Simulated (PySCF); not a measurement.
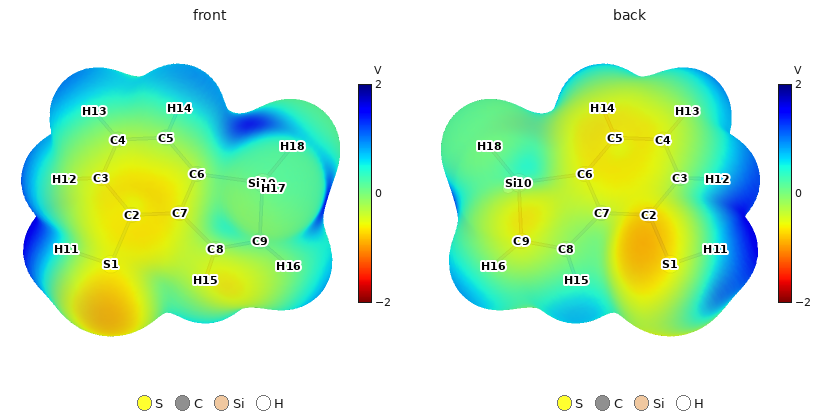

Figure. C8H8SSi (SMILES Sc1cccc2c1C=C[SiH2]2). The molecular electrostatic potential painted on the density surface at 0.002 e/bohr³, seen from the front and from behind; red is negative and blue positive.

Geometry: GFN2-xTB.

The calculation used PBE0/pcSseg-1, SCF density, gas phase, non-relativistic (PySCF).

```yaml
atoms:
  - { symbol: S, position_ang: [1.6109, 2.6692, 0.1048] }
  - { symbol: C, position_ang: [1.2131, 0.9417, 0.0865] }
  - { symbol: C, position_ang: [2.2139, -0.0207, 0.1714] }
  - { symbol: C, position_ang: [1.8898, -1.3638, 0.1589] }
  - { symbol: C, position_ang: [0.5643, -1.7677, 0.0597] }
  - { symbol: C, position_ang: [-0.4385, -0.8250, -0.0264] }
  - { symbol: C, position_ang: [-0.1168, 0.5433, -0.0125] }
  - { symbol: C, position_ang: [-1.2571, 1.4398, -0.1091] }
  - { symbol: C, position_ang: [-2.4640, 0.8689, -0.2006] }
  - { symbol: Si, position_ang: [-2.3144, -1.0074, -0.1745] }
  - { symbol: H, position_ang: [2.9285, 2.5009, 0.2089] }
  - { symbol: H, position_ang: [3.2493, 0.2823, 0.2486] }
  - { symbol: H, position_ang: [2.6786, -2.0987, 0.2279] }
  - { symbol: H, position_ang: [0.3214, -2.8203, 0.0497] }
  - { symbol: H, position_ang: [-1.0867, 2.5079, -0.1045] }
  - { symbol: H, position_ang: [-3.3638, 1.4560, -0.2789] }
  - { symbol: H, position_ang: [-2.9150, -1.6426, 0.9998] }
  - { symbol: H, position_ang: [-2.7221, -1.6576, -1.4213] }
```

Q: Where is the surface potential most negative and most positive?

A: The most negative region (about −0.9 V) lies over S1, the most positive (about +1.6 V) over H11.

Q: What dipole moment does the calculation give?

A: Its dipole moment is 1.15 D.

The PBE0/pcSseg-1 NMR shielding run behind this (18 atoms in its input) took 65 s of wall time on one thread of Arm Neoverse V1, with a peak memory of 1.1 GiB. The host was shared with other jobs.
